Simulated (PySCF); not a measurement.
```yaml
atoms:
  - { symbol: C, position_ang: [3.1597, -0.3217, -0.0106] }
  - { symbol: C, position_ang: [1.8367, -0.2263, -0.7579] }
  - { symbol: C, position_ang: [0.6996, 0.2139, 0.1561] }
  - { symbol: O, position_ang: [-0.4743, 0.3585, -0.6198] }
  - { symbol: C, position_ang: [-1.5981, 0.7177, 0.1298] }
  - { symbol: C, position_ang: [-2.2822, -0.3935, 0.9476] }
  - { symbol: Si, position_ang: [-3.2801, 0.1825, -0.5421] }
  - { symbol: H, position_ang: [3.0842, -1.0299, 0.8117] }
  - { symbol: H, position_ang: [3.4399, 0.6475, 0.3964] }
  - { symbol: H, position_ang: [3.9487, -0.6551, -0.6802] }
  - { symbol: H, position_ang: [1.9176, 0.4924, -1.5747] }
  - { symbol: H, position_ang: [1.5784, -1.1937, -1.1918] }
  - { symbol: H, position_ang: [0.5413, -0.5287, 0.9531] }
  - { symbol: H, position_ang: [0.9445, 1.1752, 0.6376] }
  - { symbol: H, position_ang: [-1.4640, 1.6645, 0.6581] }
  - { symbol: H, position_ang: [-1.7913, -1.3562, 0.9019] }
  - { symbol: H, position_ang: [-2.5688, -0.1348, 1.9575] }
  - { symbol: H, position_ang: [-4.4068, 1.0672, -0.3031] }
  - { symbol: H, position_ang: [-3.2949, -0.6701, -1.7120] }
```

Geometry: GFN2-xTB.

Theory: PySCF, PBE0/pcSseg-1, SCF density, gas phase, non-relativistic.

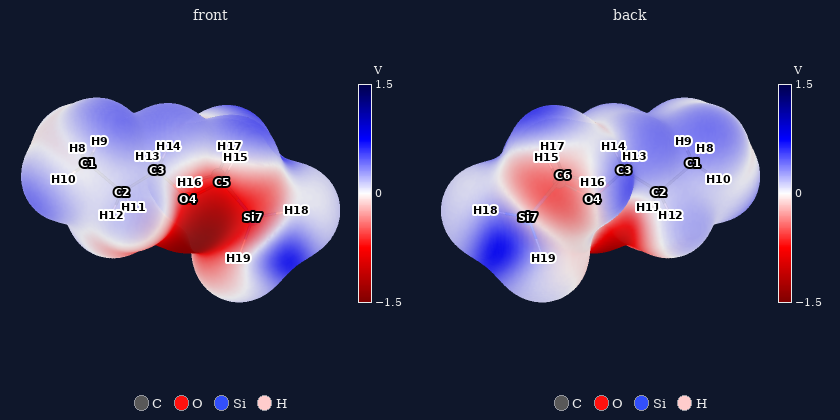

C$_{5}$H$_{12}$OSi. The electrostatic potential painted on the density surface at 0.001 e/bohr³, seen from the front and from behind; red is negative and blue positive.

Q: Which sites attract a positive test charge, and which a negative one?

A: A positive charge is drawn to the negative regions and a negative charge to the positive ones. The most negative region (about −1.4 V) lies over O4, the most positive (about +0.7 V) over Si7. O4 is a likely acceptor of a hydrogen bond.

Q: How polar is the molecule by this calculation?

A: Its dipole moment is 0.95 D.

Cost: the PBE0/pcSseg-1 NMR shielding run behind this (19 atoms in its input) took 1.9 min (wall time) on one thread of Intel Xeon at 2.5 GHz, with a peak memory of 0.84 GiB. The host was shared with other jobs.
